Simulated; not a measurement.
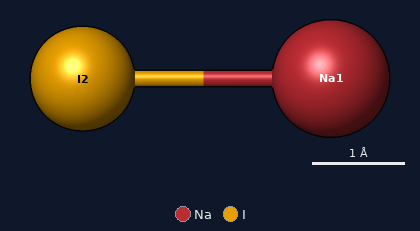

**Figure 1.** The input geometry (ball-and-stick view, seen on its broad side; atoms are numbered from 1 in the order of the input). Sticks mark near contacts.

NaI: frequency calculation

The run: frequency calculation of NaI (Sodium Iodide), SMILES [Na][I]. Method and program: wB97M-V/def2-TZVPD, RKS, core potentials def2-TZVPD.

The geometry was optimised with wB97M-V/def2-TZVPD. Figures and captions count atoms from 1; the log counts them from 0 in places.

## Input
```yaml
crystal:
  periodic: [false, false, false]
  atoms:
    - {symbol: Na, position_ang: [0.000000, 0.000000, 0.044310]}
    - {symbol: I, position_ang: [0.000000, 0.000000, 2.758810]}
basis:
  gaussian: {orbitals: def2-TZVPD}
total_charge: 0
hamiltonian: {xc: {name: wB97M-V}}
phonons: {temperatures: {t_min: 298.15, t_max: 298.15, t_step: 1}}
```

Run as:
```bash
dft run in.yaml --threads 1 --pin off --max-ram 3480MiB --events-out events.jsonl --progress --plain --runs-dir runs
```

## What the program printed
```
Functional definition: wB97M-V
  name "wB97M-V"
  parameter omega = 0.3/bohr
  parameter cx = 0.15
  parameter cx01 = 1.007
  parameter cx10 = 0.259
  parameter css00 = 0.443
  parameter css04 = -1.437
  parameter css10 = -4.535
  parameter css20 = -3.390
  parameter css43 = 4.278
  parameter cos00 = 1.000
  parameter cos10 = 1.358
  parameter cos20 = 2.924
  parameter cos21 = -8.812
  parameter cos60 = -1.390
  parameter cos61 = 9.142
  parameter b = 6.0
  parameter c = 0.01
  gx(w, u) = 1 - cx + cx01*u + cx10*w
  gss(w, u) = css00 + css04*u^4 + css10*w + css20*w^2 + css43*w^4*u^3
  gos(w, u) = cos00 + cos10*w + (cos20 + cos21*u)*w^2 + (cos60 + cos61*u)*w^6
  exchange = spin_sum(e_x_unif_sr(omega)*gx(b97_w, b97_u_x)) + cx*exact_x_sr(omega) + exact_x_lr(omega)
  correlation = spin_sum(e_c_pw_mod_same_spin*gss(b97_w, b97_u_same))
      + integral(e_c_pw_mod_opposite_spin*gos(b97_w_opposite, b97_u_opposite)) + vv10(b, c)
761 factors; their error is unknown
269 factors; integrals over basis functions are off by at most 1.1e-5 eV
mean field evaluation 1: about -12517.6030 eV, gradient 1.3e1 eV
mean field evaluation 2: about -12518.1104 eV, gradient 1.0e1 eV
mean field evaluation 4: about -12518.2795 eV, gradient 2.7e-1 eV
mean field evaluation 8: about -12518.4314 eV, gradient 3.7e-1 eV
mean field evaluation 16: about -12518.4315 eV, gradient 7.8e-5 eV
mean field -12518.43154639 eV, -460.0438740320 hartree, gradient 7.8e-5 eV, S^2 0.000000; 0 other end points of the search recorded, 0 dependent functions left out
the calculation of the forces begins
reference -12518.43160980 eV, -460.0438763624 hartree; 18, 18 occupied and 76, 76 virtual orbitals, 761 factors
these checks for a lower state are left out or cut short: stability, starts, cluster_reference, orbital_swaps, neighbouring_geometries, increment
761 factors; their error is unknown
269 factors; integrals over basis functions are off by at most 1.1e-5 eV
mean field -12518.43154638 eV, -460.0438740320 hartree, gradient 1.8e-6 eV, S^2 0.000000; 0 other end points of the search recorded, 0 dependent functions left out
the calculation of the forces begins
reference -12518.43160980 eV, -460.0438763623 hartree; 18, 18 occupied and 76, 76 virtual orbitals, 761 factors
these checks for a lower state are left out or cut short: stability, starts, cluster_reference, orbital_swaps, neighbouring_geometries, increment
761 factors; their error is unknown
269 factors; integrals over basis functions are off by at most 1.1e-5 eV
mean field evaluation 32: about -12518.4315 eV, gradient 1.8e-6 eV
mean field -12518.43154638 eV, -460.0438740320 hartree, gradient 1.8e-6 eV, S^2 0.000000; 0 other end points of the search recorded, 0 dependent functions left out
the calculation of the forces begins
reference -12518.43160980 eV, -460.0438763623 hartree; 18, 18 occupied and 76, 76 virtual orbitals, 761 factors
these checks for a lower state are left out or cut short: stability, starts, cluster_reference, orbital_swaps, neighbouring_geometries, increment
761 factors; their error is unknown
269 factors; integrals over basis functions are off by at most 1.1e-5 eV
mean field -12518.43154638 eV, -460.0438740320 hartree, gradient 1.8e-6 eV, S^2 0.000000; 0 other end points of the search recorded, 0 dependent functions left out
the calculation of the forces begins
reference -12518.43160980 eV, -460.0438763623 hartree; 18, 18 occupied and 76, 76 virtual orbitals, 761 factors
these checks for a lower state are left out or cut short: stability, starts, cluster_reference, orbital_swaps, neighbouring_geometries, increment
761 factors; their error is unknown
269 factors; integrals over basis functions are off by at most 1.1e-5 eV
mean field -12518.43154638 eV, -460.0438740320 hartree, gradient 1.8e-6 eV, S^2 0.000000; 0 other end points of the search recorded, 0 dependent functions left out
the calculation of the forces begins
reference -12518.43160980 eV, -460.0438763623 hartree; 18, 18 occupied and 76, 76 virtual orbitals, 761 factors
these checks for a lower state are left out or cut short: stability, starts, cluster_reference, orbital_swaps, neighbouring_geometries, increment
761 factors; their error is unknown
269 factors; integrals over basis functions are off by at most 1.1e-5 eV
mean field -12518.43153635 eV, -460.0438736632 hartree, gradient 1.8e-6 eV, S^2 0.000000; 0 other end points of the search recorded, 0 dependent functions left out
the calculation of the forces begins
reference -12518.43159974 eV, -460.0438759928 hartree; 18, 18 occupied and 76, 76 virtual orbitals, 761 factors
these checks for a lower state are left out or cut short: stability, starts, cluster_reference, orbital_swaps, neighbouring_geometries, increment
761 factors; their error is unknown
269 factors; integrals over basis functions are off by at most 1.1e-5 eV
mean field evaluation 64: about -12518.4315 eV, gradient 1.8e-6 eV
mean field -12518.43152717 eV, -460.0438733258 hartree, gradient 1.8e-6 eV, S^2 0.000000; 0 other end points of the search recorded, 0 dependent functions left out
the calculation of the forces begins
reference -12518.43159060 eV, -460.0438756569 hartree; 18, 18 occupied and 76, 76 virtual orbitals, 761 factors
these checks for a lower state are left out or cut short: stability, starts, cluster_reference, orbital_swaps, neighbouring_geometries, increment
761 factors; their error is unknown
269 factors; integrals over basis functions are off by at most 1.1e-5 eV
mean field -12518.43154638 eV, -460.0438740320 hartree, gradient 1.8e-6 eV, S^2 0.000000; 0 other end points of the search recorded, 0 dependent functions left out
the calculation of the forces begins
reference -12518.43160980 eV, -460.0438763623 hartree; 18, 18 occupied and 76, 76 virtual orbitals, 761 factors
these checks for a lower state are left out or cut short: stability, starts, cluster_reference, orbital_swaps, neighbouring_geometries, increment
761 factors; their error is unknown
269 factors; integrals over basis functions are off by at most 1.1e-5 eV
mean field -12518.43154638 eV, -460.0438740320 hartree, gradient 1.8e-6 eV, S^2 0.000000; 0 other end points of the search recorded, 0 dependent functions left out
the calculation of the forces begins
reference -12518.43160980 eV, -460.0438763623 hartree; 18, 18 occupied and 76, 76 virtual orbitals, 761 factors
these checks for a lower state are left out or cut short: stability, starts, cluster_reference, orbital_swaps, neighbouring_geometries, increment
761 factors; their error is unknown
269 factors; integrals over basis functions are off by at most 1.1e-5 eV
mean field -12518.43154638 eV, -460.0438740320 hartree, gradient 1.8e-6 eV, S^2 0.000000; 0 other end points of the search recorded, 0 dependent functions left out
the calculation of the forces begins
reference -12518.43160980 eV, -460.0438763623 hartree; 18, 18 occupied and 76, 76 virtual orbitals, 761 factors
these checks for a lower state are left out or cut short: stability, starts, cluster_reference, orbital_swaps, neighbouring_geometries, increment
761 factors; their error is unknown
269 factors; integrals over basis functions are off by at most 1.1e-5 eV
mean field evaluation 96: about -12518.4315 eV, gradient 1.8e-6 eV
mean field -12518.43154638 eV, -460.0438740320 hartree, gradient 1.8e-6 eV, S^2 0.000000; 0 other end points of the search recorded, 0 dependent functions left out
the calculation of the forces begins
reference -12518.43160980 eV, -460.0438763623 hartree; 18, 18 occupied and 76, 76 virtual orbitals, 761 factors
these checks for a lower state are left out or cut short: stability, starts, cluster_reference, orbital_swaps, neighbouring_geometries, increment
761 factors; their error is unknown
269 factors; integrals over basis functions are off by at most 1.1e-5 eV
mean field -12518.43152717 eV, -460.0438733258 hartree, gradient 1.8e-6 eV, S^2 0.000000; 0 other end points of the search recorded, 0 dependent functions left out
the calculation of the forces begins
reference -12518.43159060 eV, -460.0438756569 hartree; 18, 18 occupied and 76, 76 virtual orbitals, 761 factors
these checks for a lower state are left out or cut short: stability, starts, cluster_reference, orbital_swaps, neighbouring_geometries, increment
761 factors; their error is unknown
269 factors; integrals over basis functions are off by at most 1.1e-5 eV
mean field -12518.43153635 eV, -460.0438736632 hartree, gradient 1.8e-6 eV, S^2 0.000000; 0 other end points of the search recorded, 0 dependent functions left out
the calculation of the forces begins
reference -12518.43159974 eV, -460.0438759928 hartree; 18, 18 occupied and 76, 76 virtual orbitals, 761 factors
Total energy: -12518.43160980 eV, -460.0438763624 hartree
Atom 0 at     0.000000     0.000000     0.044310 Å, force     0.000000    -0.000000     0.001851 eV/Å
Atom 1 at     0.000000     0.000000     2.758810 Å, force    -0.000000     0.000000    -0.001851 eV/Å
Dipole moment:    -0.000000     0.000000    -1.893667 e Å
Vibrations: 255.73 cm⁻¹, zero-point energy 0.015853 eV
```

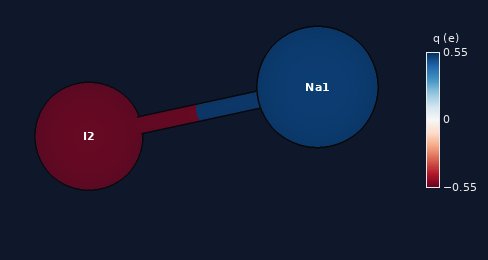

**Figure 2.** Mulliken charges, as the colour of each atom (ball-and-stick view, seen at a tilt; atoms are numbered from 1 in the order of the input). By element: Na +0.52 and I −0.52 e.

## Summary

- outcome: converged
- total energy: −460.043876 hartree
- basis functions: 94
- largest force: 0.002 eV/Å
- zero-point energy: 0.000583 hartree
- dipole moment: 9.10 D
- wavenumbers, lowest and highest: 256 cm⁻¹
- hardware: 1 thread of Arm Neoverse V1, 24 GiB of memory available, shared host
- wall time: 91 s
- peak memory: 0.24 GiB
